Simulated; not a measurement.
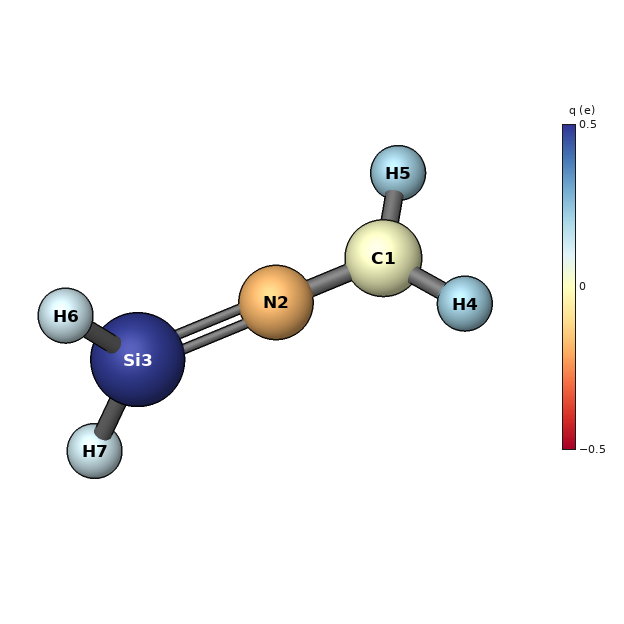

Atoms are coloured by their Mulliken charges. The species has charge +1 and is a spin singlet. The computed structure is the end point of a PBE0-D4/def2-TZVP optimisation. No frequency run is at hand to confirm it as a minimum. Properties computed with RKS PBE0-D4/def2-TZVP.

Give the Mulliken charges atom by atom.

```tsv
atom	value (e)
C1	0.01
N2	−0.17
Si3	0.48
H4	0.21
H5	0.21
H6	0.13
H7	0.13
```

Mulliken values depend strongly on the basis set and can even reverse the polarity of a bond.

Timing: the PBE0-D4/def2-TZVP relaxation behind this (7 atoms in its input) needed 12 s on 2 threads of Arm Neoverse V2. The host was shared with other jobs. The program was a development build.
